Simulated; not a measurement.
```sh
dft run in.yaml --threads 2 --pin off --events-out ev --progress --plain --max-ram 4352MiB
```

```yaml
crystal:
  periodic: [false, false, false]
  atoms:
    - {symbol: O, position_ang: [-0.398467, 1.389968, -2.150042]}
    - {symbol: Al, position_ang: [-0.108287, 0.498169, -0.747710]}
    - {symbol: C, position_ang: [0.962572, -0.049029, 0.705240]}
    - {symbol: C, position_ang: [-0.508631, -0.722003, 0.642048]}
    - {symbol: H, position_ang: [-1.216385, 1.352802, -2.643242]}
    - {symbol: H, position_ang: [1.777431, -0.764655, 0.605788]}
    - {symbol: H, position_ang: [1.125233, 0.568519, 1.587401]}
    - {symbol: H, position_ang: [-0.490867, -1.802925, 0.509140]}
    - {symbol: H, position_ang: [-1.142600, -0.470847, 1.491378]}
basis:
  gaussian: {orbitals: def2-TZVPP}
hamiltonian: {xc: {name: wB97M-V}}
```

What structure does this define?

Formula C2H5AlO. This geometry has Cs symmetry. Coordination, clear cases only: 1 O bent.

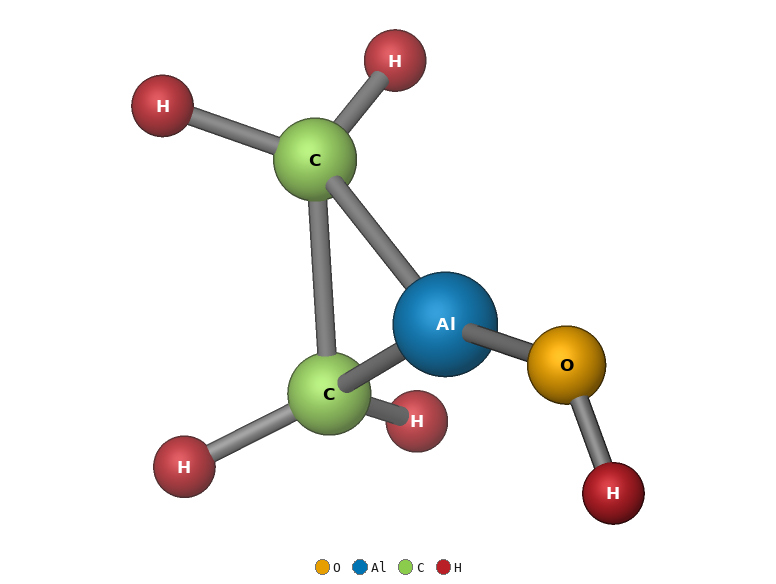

Cost: the wB97M-V/def2-TZVPP run behind this (9 atoms in its input) took 11 s of wall time on 2 threads of Arm Neoverse V1. The host was shared, so the time is rough. The program was a development build.
